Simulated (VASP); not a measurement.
Ba

```
Ba
1.0
     6.39695    0.00000    0.00000
     0.00000    6.39695    0.00000
     0.00000    0.00000    6.39695
Ba
4
Cartesian
  0.0000 0.0000 0.0000
  3.1985 3.1985 0.0000
  3.1985 0.0000 3.1985
  0.0000 3.1985 3.1985
```

Space group Fm-3m; a generated structure, not necessarily the stable one.

All numbers below come from VASP Kohn-Sham DFT of a periodic cell, r2SCAN, VASP PAW PBE potentials, recommended (VASP 6.6.1).

What can the converged valence pseudo-density and electron localisation function tell about the bonding?

Answer. Ba–Ba (4.52 Å): the density is about 0.04 e/Å³ at the midpoint; the ELF is about 0.15 at the midpoint: no localised pair shows between them.
The ELF has a maximum of about 0.75 in the space between the atoms, 3.2 Å from six Ba atoms, on no atom or two-centre bond.

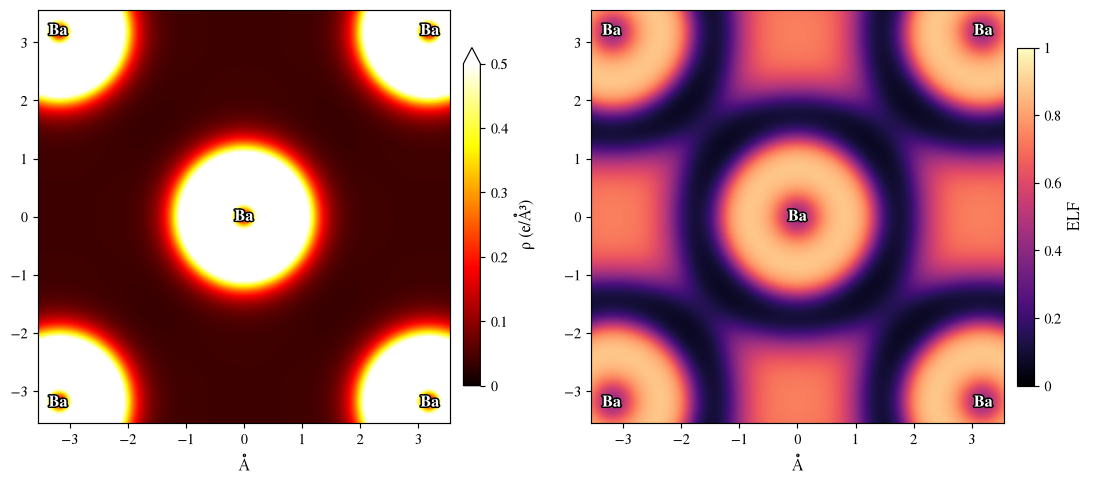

Computed valence pseudo-density and electron localisation function on the (010) plane of the conventional cell, in this order. 

In a PAW calculation such maps are meaningful between the atoms, not at the nuclei.

Timing: the r2SCAN single point behind this took 22 s on one MPI rank of Intel Xeon 6975P-C (Granite Rapids). Launch command: `mpirun -np 1 vasp_std > vasp.out`. The host was shared, so the time is rough.
